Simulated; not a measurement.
# Band gap in an electric field: 1T-SnO₂ three layers, AA

Runs of 1T-SnO₂ three layers, AA, by PBE; each point is a run of its own. Spin–orbit coupling is left out.

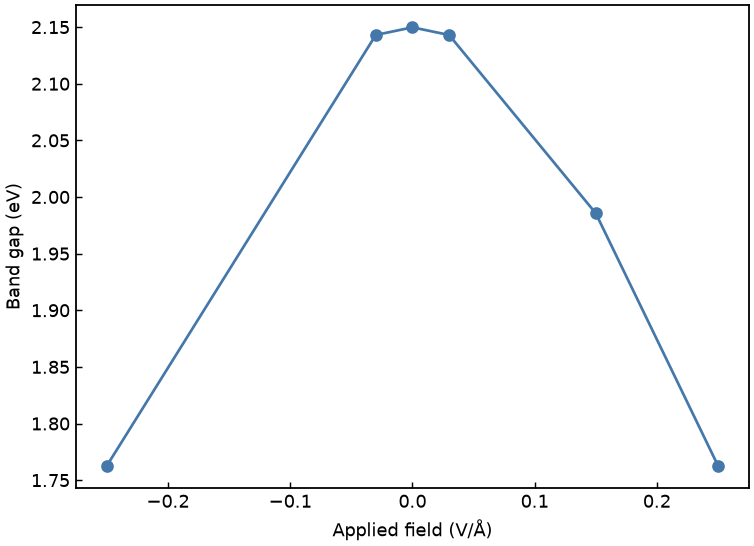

Without a field the gap is 2.15 eV; at -0.25 V/Å it is 1.76 eV.

| Applied field (V/Å) | Band gap (eV) |
| --- | --- |
| −0.25 | 1.76 |
| −0.03 | 2.14 |
| 0 | 2.15 |
| 0.03 | 2.14 |
| 0.15 | 1.99 |
| 0.25 | 1.76 |

Values given without a source come from calculations.

Wall times in the study that this comes from, which may hold more runs than are used here (PBE-D4, SnO2, 9 atoms, k-mesh 18×18×1, cutoff 420 eV), all on 4 threads of AMD EPYC 9R14 (Zen 4), shared host:

| run | runs | wall time |
| --- | --- | --- |
| SCF, bands and DOS | 2 | 29 to 31 s each |
| SCF and bands | 4 | 14 s each |
